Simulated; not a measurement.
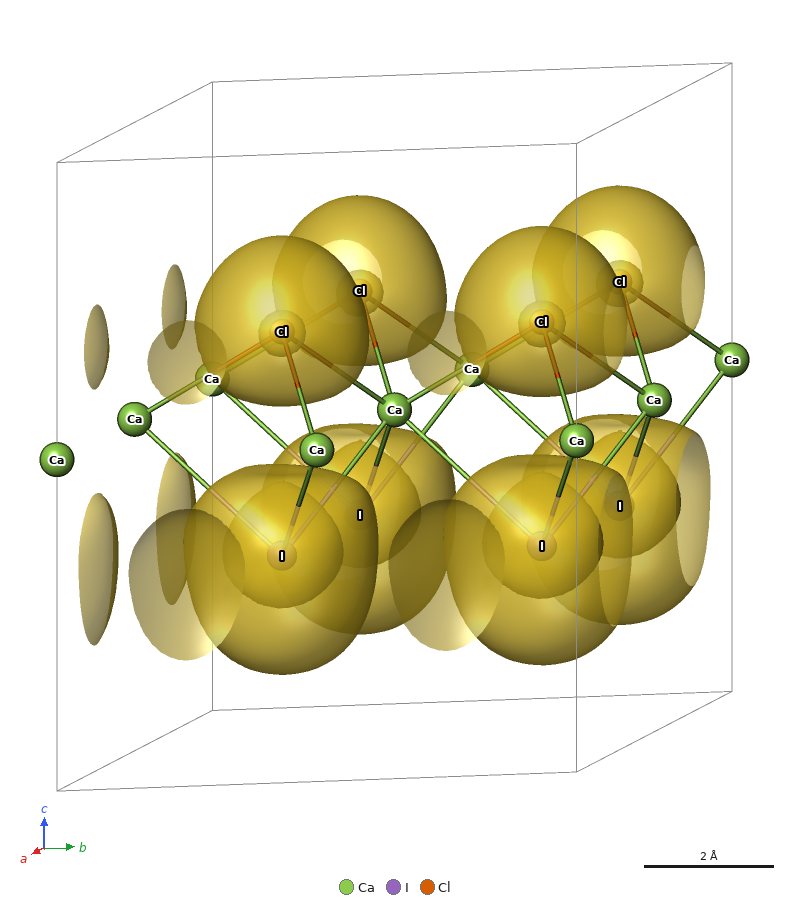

Figure 1: CaICl. Isosurface of the ELF at 0.65 (yellow), seen slightly off an axis. Core shells and regions of very low density are left out. Sticks mark near contacts.

A structure generated by program, which may or may not match a known phase.

These are results of an electronic-structure code, DFT PBE, scalar-relativistic, plane waves, PAW, not measurements.

Core electrons are frozen (PAW), and the valence fields are smoothed inside the atomic spheres.

```xyz
3
Lattice="4.1676 0.0000 0.0000 -2.0838 3.6093 0.0000 0.0000 0.0000 30.4478" Properties=species:S:1:pos:R:3 pbc="T T T"
Ca    0.0000    0.0000    9.2558
I     0.0000    2.4062    7.2116
Cl    0.0000    2.4062   10.7548
```

Question: Identify the bonds, lone pairs and shells in this picture.

Answer: The ELF exceeds this value in one region wrapped around Cl (its valence shell) and one region wrapped around I (its valence shell), counted in one cell of 3 atoms. Counts are for one cell; the picture repeats the cell along the surface.

Values along some short contacts:
Ca–Cl (2.83 Å): the ELF peaks at about 0.90 in the valence shell of Cl, 0.9 Å from its nucleus, and is about 0.25 at the midpoint (a closed-shell, largely ionic contact). Ca–I (3.16 Å): the ELF peaks at about 0.80 in the valence shell of I, 1.3 Å from its nucleus, and falls to about 0.10 next to Ca; a largely ionic contact.

Timing: the PBE cell relaxation behind this (3 atoms in its input) took 1.7 min of wall time on one thread of Arm Neoverse N1, with a peak memory of 0.55 GiB. The command was `dft run input.yaml --threads 1 --pin off --max-ram 2048MiB --backend cpu --events-out ev --progress --plain --runs-dir out`. The host was shared with other jobs. The program was a development build.
